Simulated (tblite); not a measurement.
## C2F4: frequency calculation

C2F4, multiplicity 3, computed with GFN2-xTB harmonic vibrations, gas phase (tblite 0.8.0).

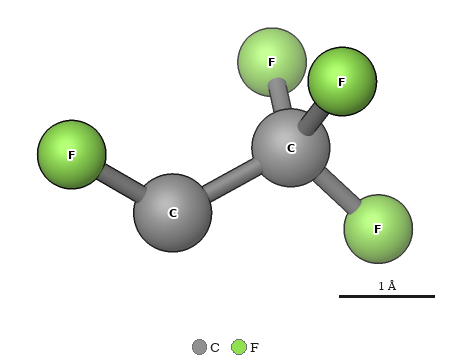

The structure (ball-and-stick view, seen at a tilt). Bond lengths as drawn: C–C 1.47 Å and C–F 1.31 to 1.35 Å.

Input file
```
{"job": {"kind": "ir", "xc": "GFN2-xTB", "basis": "xTB"}, "charge": 0, "multiplicity": 3}
C     -0.803281    -0.560504     0.316528
F     -1.345127    -0.608559    -0.870517
C      0.617120    -0.842024     0.585410
F      1.440966    -0.007917    -0.085930
F      0.905050    -0.727578     1.875002
F      0.973749    -2.087555     0.202652
```

The first line tells a small driver script what to run in tblite; the rest is the geometry in Å.

Command:
```bash
OMP_NUM_THREADS=1 python <driver script> task.json out
```

What the program printed
```
mode    cm-1     km/mol
  1      44.9      0.06
  2     179.3      4.80
  3     376.9      0.85
  4     379.9      3.08
  5     497.9     13.39
  6     507.7     12.16
  7     591.1     36.15
  8     820.6     11.71
  9     944.7    321.56
 10     995.5    256.94
 11    1124.0    343.97
 12    1409.2     22.67
ZPE 47.083  H(298)-E 64.603  G(298)-E -33.605 kJ/mol  S 329.39 J/(mol K)
```

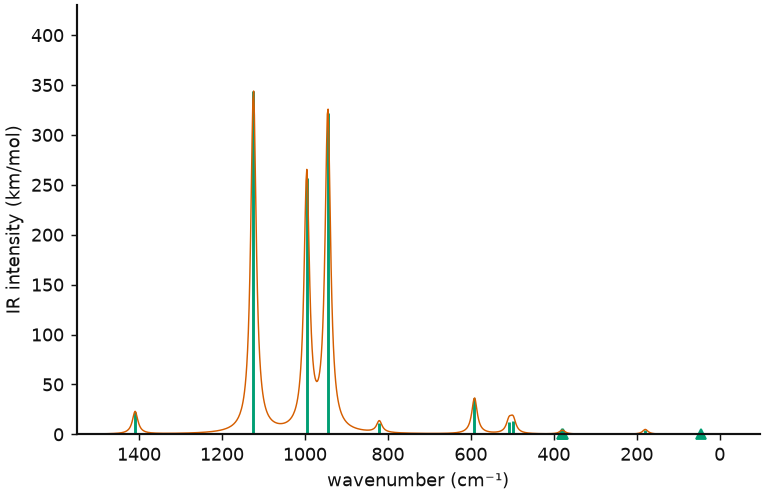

Harmonic infrared spectrum, unscaled: sticks (degenerate modes added up, dark ones marked on the axis) with a Lorentzian envelope of 16 cm⁻¹ full width, scaled to the tallest stick. 12 modes from 45 to 1409 cm⁻¹, none imaginary. The strongest line is at 1124 cm⁻¹ (344 km/mol). All modes, in cm⁻¹ (km/mol): 45 (0.1), 179 (4.8), 377 (0.8), 380 (3.1), 498 (13.4), 508 (12.2), 591 (36), 821 (11.7), 945 (322), 996 (257), 1124 (344), 1409 (23).

Key numbers

| quantity | value |
| --- | --- |
| outcome | converged |
| total energy | −626.3082 eV |
| zero-point energy | 11.2530 kcal/mol |
| hardware | 1 CPU thread, shared host |
| peak memory | 0.73 GiB |

Run time: the GFN2-xTB harmonic vibrations run behind this (6 atoms in its input) took 0.12 s on one thread of Arm Neoverse V1. The machine was shared, so the time is rough.
